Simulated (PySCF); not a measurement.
# A workflow on CH3AlO (SMILES [CH3][Al]=[O])

We compute a series of 17 runs (PBE0-D4/def2-TZVP, MP2/def2-TZVPP, RI-MP2/def2-QZVPP, PBE-D4/def2-TZVPP, r2SCAN-D4/def2-TZVPP, B3LYP-D4/def2-TZVPP, PBE0-D4/def2-TZVPP, wB97M-V/def2-TZVPP, and more) of CH3AlO. 

Program for the calculation: PySCF 2.14.0.

1 further run of the same task is left out (for a faulty analytic Hessian).

### 1 Starting point

CH3AlO: 6 atoms, total charge 0, spin state singlet. SMILES: `[CH3][Al]=[O]`. All atoms were displaced at random from a relaxed shape. The run starts from this shape.

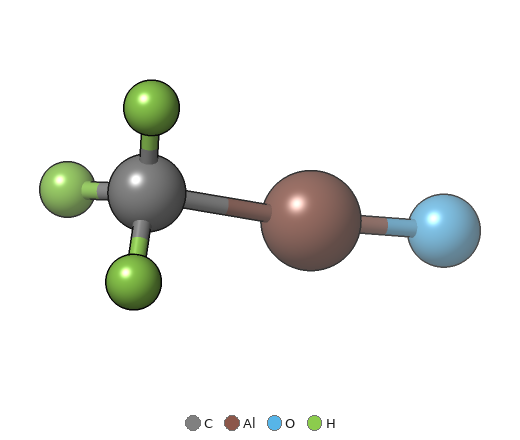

Viewed from a chosen angle; carbon grey, aluminium brown, oxygen blue, hydrogen green.

### 2 A structure relaxation at PBE0-D4/def2-TZVP (density fitting with def2-universal-jkfit) (run 1)

The input, input.xyz:

```xyz
6
CH3AlO
C     -0.400389     0.563964    -0.344175
Al     0.664038    -0.840276     0.552584
O      1.639970    -1.938300     1.211040
H      0.121399     1.461704    -0.292347
H     -1.392851     0.522402     0.184947
H     -0.588362     0.290712    -1.411493
```

The input, job.py:

```python
from pyscf import gto, dft
from pyscf.geomopt.geometric_solver import kernel as optimise

system = gto.M(
    atom='input.xyz',
    max_memory=1860,
    verbose=3,
    basis='def2-tzvp',
)

mf = dft.RKS(system)
mf.xc = 'pbe0'
mf = mf.density_fit(auxbasis='def2-universal-jkfit')
mf.grids.level = 4
mf.max_cycle = 100
mf.conv_tol = 1e-09
mf.disp = 'd4'
converged, mol_eq = optimise(mf, maxsteps=100)
print('converged:', converged)
print(mol_eq.tostring())

mf.reset(mol_eq)
system = mol_eq
mf.kernel()
e_tot = mf.e_tot
print(f'total energy: {e_tot:.8f} hartree')
```

On the command line:

```sh
$ OMP_NUM_THREADS=1 python job.py
```

Log:

```text
maxiter                   100
----------------------------------------------------------
Custom engine selected.
Bonds will be generated from interatomic distances less than 1.20 times sum of covalent radii
18 internal coordinates being used (instead of 18 Cartesians)
Internal coordinate system (atoms numbered from 1):
Distance 1-2
Distance 1-4
Distance 1-5
Distance 1-6
Distance 2-3
Angle 2-1-4
Angle 2-1-5
Angle 2-1-6
Angle 4-1-5
Angle 4-1-6
Angle 5-1-6
LinearAngleX 1-2-3
LinearAngleY 1-2-3
Translation-X 1-6
Translation-Y 1-6
Translation-Z 1-6
Rotation-A 1-6
Rotation-B 1-6
Rotation-C 1-6
> ===== Optimization Info: ====
> Job type: Energy minimization
> Maximum number of optimization cycles: 100
> Initial / maximum trust radius (Angstrom): 0.100 / 0.300
> Convergence Criteria:
> Will converge when all 5 criteria are reached:
>  |Delta-E| < 1.00e-06
>  RMS-Grad  < 3.00e-04
>  Max-Grad  < 4.50e-04
>  RMS-Disp  < 1.20e-03
>  Max-Disp  < 1.80e-03
> === End Optimization Info ===

Geometry optimization cycle 1
Cartesian coordinates (Angstrom)
 Atom        New coordinates             dX        dY        dZ
   C  -0.400389   0.563964  -0.344175    0.000000  0.000000  0.000000
  Al   0.664038  -0.840276   0.552584    0.000000  0.000000  0.000000
   O   1.639970  -1.938300   1.211040    0.000000  0.000000  0.000000
   H   0.121399   1.461704  -0.292347    0.000000  0.000000  0.000000
   H  -1.392851   0.522402   0.184947    0.000000  0.000000  0.000000
   H  -0.588362   0.290712  -1.411493    0.000000  0.000000  0.000000

WARN: Mole.unit (angstrom) is changed to Bohr

converged SCF energy = -357.365017120233
--------------- DFRKS_Scanner gradients ---------------
         x                y                z
0 C     0.0309298946     0.0569178810     0.0033485040
1 Al    -0.0062311152     0.0011445097     0.0040921267
2 O     0.0082857067    -0.0072164732     0.0032499611
3 H    -0.0113721162    -0.0361121589    -0.0048995498
4 H    -0.0173705861    -0.0114415106     0.0092697678
5 H    -0.0042554718    -0.0033084405    -0.0150659465
----------------------------------------------
cycle 1: E = -357.36501712  dE = -357.365  norm(grad) = 0.0814108
Step    0 : Gradient = 3.324e-02/6.487e-02 (rms/max) Energy = -357.3650171202
Hessian Eigenvalues: 5.00000e-02 5.00000e-02 5.00000e-02 ... 3.18021e-01 4.13443e-01 4.93565e-01

Geometry optimization cycle 2
Cartesian coordinates (Angstrom)
 Atom        New coordinates             dX        dY        dZ
   C  -0.403783   0.529921  -0.337627   -0.003394 -0.034043  0.006548
  Al   0.669442  -0.843196   0.533030    0.005404 -0.002920 -0.019554
   O   1.628560  -1.932198   1.201655   -0.011410  0.006102 -0.009385
   H   0.097696   1.492801  -0.279686   -0.023703  0.031097  0.012661
   H  -1.372306   0.554080   0.164418    0.020545  0.031678 -0.020529
   H  -0.574934   0.259825  -1.380908    0.013428 -0.030887  0.030585
converged SCF energy = -357.369912602484
--------------- DFRKS_Scanner gradients ---------------
         x                y                z
0 C    -0.0004770335     0.0108489182    -0.0028082539
1 Al    -0.0023839494    -0.0020334974     0.0025822493
2 O     0.0018118941    -0.0003992618    -0.0001563386
3 H     0.0013626229    -0.0027054489    -0.0003482242
4 H     0.0006994452    -0.0046549123    -0.0001079705
5 H    -0.0010312338    -0.0010733182     0.0008373120
----------------------------------------------
cycle 2: E = -357.369912602  dE = -0.00489548  norm(grad) = 0.013422
Step    1 : Displace = 3.534e-02/4.526e-02 (rms/max) Trust = 1.000e-01 (=) Grad = 5.479e-03/1.122e-02 (rms/max) E (change) = -357.3699126025 (-4.895e-03) Quality = 1.136
Hessian Eigenvalues: 4.99991e-02 5.00000e-02 5.00000e-02 ... 3.31188e-01 4.31574e-01 4.92822e-01

Geometry optimization cycle 3
Cartesian coordinates (Angstrom)
 Atom        New coordinates             dX        dY        dZ
   C  -0.405398   0.513774  -0.332648   -0.001615 -0.016147  0.004979
  Al   0.680630  -0.841740   0.524554    0.011189  0.001456 -0.008476
   O   1.628184  -1.932049   1.202001   -0.000376  0.000149  0.000346
   H   0.084399   1.488626  -0.275077   -0.013296 -0.004175  0.004609
   H  -1.375453   0.577737   0.162116   -0.003147  0.023657 -0.002302
   H  -0.566284   0.256245  -1.379955    0.008650 -0.003580  0.000953
converged SCF energy = -357.370336610602
--------------- DFRKS_Scanner gradients ---------------
         x                y                z
0 C    -0.0007184193     0.0015476905    -0.0019964169
1 Al    -0.0010971697    -0.0013817199     0.0010661671
2 O     0.0002491424     0.0007565959    -0.0006045216
3 H     0.0003955960     0.0004624648     0.0003581415
4 H     0.0010173971    -0.0008998147     0.0000684267
5 H     0.0001320663    -0.0004974336     0.0011075201
----------------------------------------------
cycle 3: E = -357.370336611  dE = -0.000424008  norm(grad) = 0.00399829
Step    2 : Displace = 1.507e-02/2.439e-02 (rms/max) Trust = 1.414e-01 (+) Grad = 1.632e-03/2.626e-03 (rms/max) E (change) = -357.3703366106 (-4.240e-04) Quality = 1.227
Hessian Eigenvalues: 4.99824e-02 5.00000e-02 5.00000e-02 ... 3.28231e-01 4.36256e-01 4.97842e-01

Geometry optimization cycle 4
Cartesian coordinates (Angstrom)
 Atom        New coordinates             dX        dY        dZ
   C  -0.406400   0.508516  -0.329937   -0.001002 -0.005258  0.002711
  Al   0.689836  -0.839403   0.521361    0.009206  0.002338 -0.003193
   O   1.628593  -1.934119   1.204944    0.000409 -0.002070  0.002943
   H   0.080869   1.485271  -0.275238   -0.003531 -0.003355 -0.000161
   H  -1.379040   0.584418   0.160828   -0.003588  0.006681 -0.001288
   H  -0.565904   0.259032  -1.380895    0.000380  0.002787 -0.000940
converged SCF energy = -357.37039116157
--------------- DFRKS_Scanner gradients ---------------
         x                y                z
0 C     0.0001460908    -0.0004410520    -0.0005834209
1 Al    -0.0006219596    -0.0005102297     0.0003326528
2 O     0.0002240273     0.0003285606    -0.0002701384
3 H    -0.0000480337     0.0005024364     0.0001831470
4 H     0.0001056991     0.0002397092     0.0001678396
5 H     0.0001716180    -0.0001250832     0.0001679392
----------------------------------------------
cycle 4: E = -357.370391162  dE = -5.4551e-05  norm(grad) = 0.00141548
Step    3 : Displace = 6.298e-03/9.286e-03 (rms/max) Trust = 2.000e-01 (+) Grad = 5.779e-04/8.705e-04 (rms/max) E (change) = -357.3703911616 (-5.455e-05) Quality = 1.202
Hessian Eigenvalues: 4.98385e-02 5.00000e-02 5.00000e-02 ... 3.33086e-01 4.28933e-01 4.95115e-01

Geometry optimization cycle 5
Cartesian coordinates (Angstrom)
 Atom        New coordinates             dX        dY        dZ
   C  -0.406338   0.507873  -0.329175    0.000062 -0.000644  0.000762
  Al   0.695342  -0.836856   0.519488    0.005506  0.002547 -0.001873
   O   1.627371  -1.935192   1.207037   -0.001222 -0.001072  0.002093
   H   0.080269   1.484586  -0.276185   -0.000599 -0.000684 -0.000947
   H  -1.379398   0.583068   0.160994   -0.000357 -0.001350  0.000166
   H  -0.567249   0.260846  -1.380928   -0.001345  0.001814 -0.000033
converged SCF energy = -357.370401743097
--------------- DFRKS_Scanner gradients ---------------
         x                y                z
0 C     0.0002322410    -0.0004353491     0.0000687439
1 Al    -0.0003725305    -0.0001092999     0.0001016471
2 O     0.0002087304     0.0000918931    -0.0001076734
3 H    -0.0000625917     0.0001334350     0.0000234873
4 H    -0.0000792986     0.0002809504    -0.0000226109
5 H     0.0000509504     0.0000376894    -0.0000671643
----------------------------------------------
cycle 5: E = -357.370401743  dE = -1.05815e-05  norm(grad) = 0.000767717
Step    4 : Displace = 3.016e-03/5.629e-03 (rms/max) Trust = 2.828e-01 (+) Grad = 3.134e-04/4.982e-04 (rms/max) E (change) = -357.3704017431 (-1.058e-05) Quality = 1.403
Hessian Eigenvalues: 4.85923e-02 4.99999e-02 5.00000e-02 ... 3.34001e-01 4.34605e-01 4.99274e-01

Geometry optimization cycle 6
Cartesian coordinates (Angstrom)
 Atom        New coordinates             dX        dY        dZ
   C  -0.405554   0.508324  -0.329286    0.000784  0.000451 -0.000111
  Al   0.700988  -0.833966   0.517278    0.005646  0.002889 -0.002210
   O   1.625158  -1.936219   1.209347   -0.002213 -0.001027  0.002310
   H   0.079261   1.485608  -0.277389   -0.001008  0.001021 -0.001204
   H  -1.377970   0.579060   0.162681    0.001427 -0.004008  0.001687
   H  -0.568730   0.261869  -1.380964   -0.001481  0.001023 -0.000036
converged SCF energy = -357.37040763939
--------------- DFRKS_Scanner gradients ---------------
         x                y                z
0 C     0.0001135984    -0.0001514991     0.0003545398
1 Al    -0.0001173393     0.0000935852    -0.0000039313
2 O     0.0001210342    -0.0000290509    -0.0000163928
3 H     0.0000212398    -0.0001279633    -0.0000567545
4 H    -0.0001165915     0.0001347836    -0.0001458245
5 H    -0.0000433470     0.0000846026    -0.0001375779
----------------------------------------------
cycle 6: E = -357.370407639  dE = -5.89629e-06  norm(grad) = 0.000548539
Step    5 : Displace = 3.651e-03/5.746e-03 (rms/max) Trust = 3.000e-01 (+) Grad = 2.239e-04/4.019e-04 (rms/max) E (change) = -357.3704076394 (-5.896e-06) Quality = 1.353
Hessian Eigenvalues: 4.35222e-02 4.99997e-02 5.00000e-02 ... 3.31846e-01 4.40004e-01 5.00594e-01

Geometry optimization cycle 7
Cartesian coordinates (Angstrom)
 Atom        New coordinates             dX        dY        dZ
   C  -0.404400   0.508988  -0.329917    0.001155  0.000664 -0.000631
  Al   0.704929  -0.832081   0.515589    0.003941  0.001885 -0.001689
   O   1.623325  -1.936950   1.211095   -0.001832 -0.000731  0.001748
   H   0.077689   1.487549  -0.278342   -0.001572  0.001941 -0.000953
   H  -1.375608   0.575096   0.164999    0.002362 -0.003964  0.002318
   H  -0.569459   0.261868  -1.381037   -0.000729 -0.000002 -0.000073
converged SCF energy = -357.370410268793
--------------- DFRKS_Scanner gradients ---------------
         x                y                z
0 C    -0.0000385725     0.0000294249     0.0002581177
1 Al     0.0000247027     0.0000977821    -0.0000196364
2 O     0.0000324211    -0.0000429221     0.0000088693
3 H     0.0000693811    -0.0001449333    -0.0000443572
4 H    -0.0000600453     0.0000181293    -0.0001266468
5 H    -0.0000477933     0.0000501343    -0.0000843623
----------------------------------------------
cycle 7: E = -357.370410269  dE = -2.6294e-06  norm(grad) = 0.000377071
Step    6 : Displace = 3.180e-03/4.423e-03 (rms/max) Trust = 3.000e-01 (=) Grad = 1.539e-04/2.626e-04 (rms/max) E (change) = -357.3704102688 (-2.629e-06) Quality = 1.369
Hessian Eigenvalues: 3.65846e-02 4.99946e-02 5.00000e-02 ... 3.31118e-01 4.33856e-01 4.97461e-01

Geometry optimization cycle 8
Cartesian coordinates (Angstrom)
 Atom        New coordinates             dX        dY        dZ
   C  -0.403326   0.509316  -0.330440    0.001073  0.000328 -0.000523
  Al   0.706956  -0.831355   0.514787    0.002027  0.000726 -0.000802
   O   1.622622  -1.937290   1.212085   -0.000703 -0.000340  0.000990
   H   0.076248   1.489165  -0.278887   -0.001441  0.001616 -0.000545
   H  -1.373557   0.572541   0.166847    0.002052 -0.002555  0.001848
   H  -0.569503   0.261380  -1.381043   -0.000044 -0.000488 -0.000006
converged SCF energy = -357.370411151696
--------------- DFRKS_Scanner gradients ---------------
         x                y                z
0 C    -0.0000903800     0.0000573500     0.0000566789
1 Al     0.0000448273     0.0000346719    -0.0000085212
2 O    -0.0000128646    -0.0000187051     0.0000062598
3 H     0.0000516131    -0.0000529516    -0.0000057666
4 H    -0.0000007050    -0.0000180392    -0.0000445355
5 H    -0.0000114805     0.0000065321    -0.0000132166
----------------------------------------------
cycle 8: E = -357.370411152  dE = -8.82903e-07  norm(grad) = 0.000163305
Step    7 : Displace = 2.016e-03/3.065e-03 (rms/max) Trust = 3.000e-01 (=) Grad = 6.667e-05/1.211e-04 (rms/max) E (change) = -357.3704111517 (-8.829e-07) Quality = 1.222
Hessian Eigenvalues: 3.40746e-02 4.99205e-02 5.00000e-02 ... 3.32105e-01 4.32308e-01 4.96936e-01

Geometry optimization cycle 9
Cartesian coordinates (Angstrom)
 Atom        New coordinates             dX        dY        dZ
   C  -0.402840   0.509205  -0.330477    0.000486 -0.000111 -0.000036
  Al   0.707412  -0.831422   0.514825    0.000456 -0.000067  0.000038
   O   1.623030  -1.937254   1.212312    0.000408  0.000036  0.000226
   H   0.075777   1.489560  -0.278975   -0.000471  0.000394 -0.000088
   H  -1.372847   0.571884   0.167418    0.000709 -0.000657  0.000571
   H  -0.569284   0.261008  -1.380935    0.000219 -0.000372  0.000108
converged SCF energy = -357.370411258494
--------------- DFRKS_Scanner gradients ---------------
         x                y                z
0 C    -0.0000519064     0.0000220547    -0.0000158575
1 Al     0.0000187594    -0.0000012788     0.0000006503
2 O    -0.0000160811    -0.0000024153    -0.0000006210
3 H     0.0000188138    -0.0000008515     0.0000059501
4 H     0.0000076666    -0.0000053782    -0.0000036842
5 H     0.0000037850    -0.0000032966     0.0000044137
----------------------------------------------
cycle 9: E = -357.370411258  dE = -1.06798e-07  norm(grad) = 6.77272e-05
Step    8 : Displace = 4.661e-04/7.560e-04 (rms/max) Trust = 3.000e-01 (=) Grad = 2.765e-05/5.858e-05 (rms/max) E (change) = -357.3704112585 (-1.068e-07) Quality = 1.084
Hessian Eigenvalues: 3.40746e-02 4.99205e-02 5.00000e-02 ... 3.32105e-01 4.32308e-01 4.96936e-01
Converged! =D

converged: True
C          -0.40283987        0.50920486       -0.33047665
Al          0.70741177       -0.83142227        0.51482536
O           1.62303022       -1.93725421        1.21231172
H           0.07577703        1.48955975       -0.27897523
H          -1.37284743        0.57188414        0.16741822
H          -0.56928403        0.26100776       -1.38093464
converged SCF energy = -357.370411258541
total energy: -357.37041126 hartree
```

Run time: 1.7 min. Hardware: 1 thread of Arm Neoverse V2, shared host; peak memory 1.1 GiB.

Step by step:

```
step  energy from the first frame kept (eV)  largest force (eV/Å)
   0                                 0.0000                3.3355
   1                                -0.1332                0.5768
   2                                -0.1448                0.1350
   3                                -0.1462                0.0448
   4                                -0.1465                0.0256
   5                                -0.1467                0.0207
   6                                -0.1468                0.0135
   7                                -0.1468                0.0062
   8                                -0.1468                0.0030
```

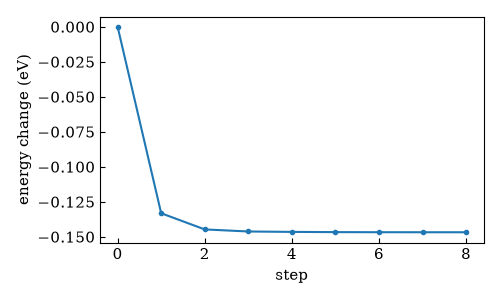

Energy along the run.

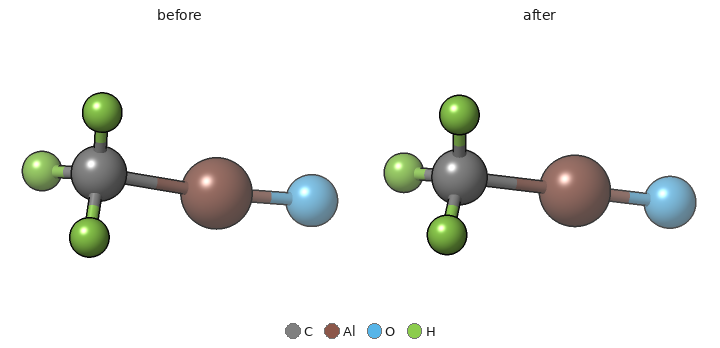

Before and after, at one scale.

After the run. Bond lengths: C1–Al2 1.935 Å, Al2–O3 1.596 Å, C1–H4 1.092 Å, C1–H5 1.092 Å, C1–H6 1.092 Å. Angles: C1–Al2–O3 180.0°, Al2–C1–H4 110.5°, Al2–C1–H5 110.5°, Al2–C1–H6 110.5°, H4–C1–H5 108.4°, H4–C1–H6 108.4°, H5–C1–H6 108.4°.

### 3 The energy at MP2/def2-TZVPP (run 3)

The input, geometry.xyz:

```xyz
6

C     -0.402840     0.509205    -0.330477
Al     0.707412    -0.831422     0.514825
O      1.623030    -1.937254     1.212312
H      0.075777     1.489560    -0.278975
H     -1.372847     0.571884     0.167418
H     -0.569284     0.261008    -1.380935
```

The input, input.py:

```python
# [CH3][Al]=[O]
from pyscf import gto, mp

mol = gto.M(
    atom='geometry.xyz',
    max_memory=1860,
    charge=0,
    spin=0,
    verbose=3,
    basis='def2-tzvpp',
)

calc0 = mol.RHF()
calc0.conv_tol = 1e-10
calc0.kernel()
if not calc0.converged:
    calc0 = calc0.newton().run(calc0.mo_coeff, calc0.mo_occ)

pt = mp.MP2(calc0, frozen=7).run()
e_final = pt.e_tot
print('E = %.10f Eh' % e_final)
```

On the command line:

```sh
$ OMP_NUM_THREADS=1 python input.py
```

Log:

```text
converged SCF energy = -356.431704762894
E(RMP2) = -356.934540249831  E_corr = -0.502835486937511
E(SCS-RMP2) = -356.930245626809  E_corr = -0.498540863914841
E = -356.9345402498 Eh
```

It took 6.6 s on 1 thread of Arm Neoverse V2, shared host; peak memory 0.64 GiB.

Runs 4 to 9 aren't shown in full; the table further down has their settings and results.

(Continued in part 2 of 2.)
